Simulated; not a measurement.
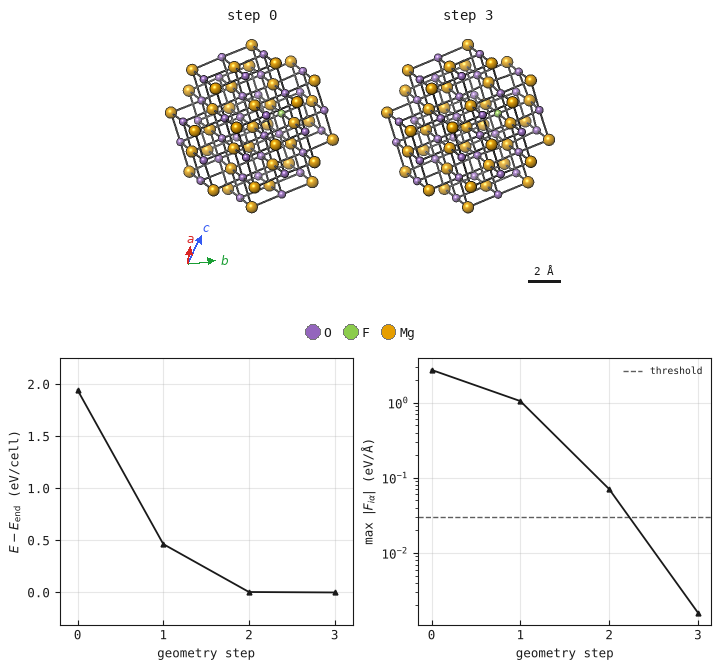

First and last geometry of a relaxation of a defect cell of composition O$_{63}$FMg$_{64}$ (cell charge +1), with the history of the run. A ball-and-stick model of the atoms within 5.8 Å of the atom that moves most (axes of the cell of the calculation), seen from a free direction.

The calculation used DFT, PBEsol, PAW, plane waves. Set-up: plane-wave cutoff 420 eV; k-point mesh 1 × 1 × 1; mesh shifted by (0.25, 0.25, 0.25); no spin polarisation; atoms relaxed in a fixed cell; force threshold 0.03 eV/Å; at most 80 steps.

Question: Did the run converge, and what did it change?

Answer: It converged. The energy falls by 1.943 eV per cell of the calculation in 3 geometry steps. The largest force component goes from 2.7 to 0.0016 eV/Å. The largest move is that of a Mg atom, 0.15 Å roughly along [2 −3 −1]. By element the largest moves are Mg 0.15 Å, O 0.06 Å, F 0.04 Å. The lattice vectors keep their values. Near-neighbour distances that change, for instance: F–Mg 2.047 → 2.212 Å, Mg–O 2.140 → 2.019 Å, F–Mg 2.092 → 2.213 Å, Mg–O 2.189 → 2.100 Å. Among the angles between lasting bonds that change: Mg–O–Mg 87.8° → 97.1°, Mg–O–Mg 89.2° → 97.1°, Mg–O–Mg 89.7° → 97.1°. The run took 12 s on 1 × NVIDIA GB300 Max-Q with 8 threads of Arm Neoverse-V2, peak memory 2.2 GiB.

```tsv
step	E − E(0), meV/atom	largest force component, eV/Å
0	0.00	2.7307
1	-11.55	1.0497
2	-15.15	0.0708
3	-15.18	0.0016
```

Limits of the set-up: the cell is charged, on a uniform background, and energies carry no finite-size correction.
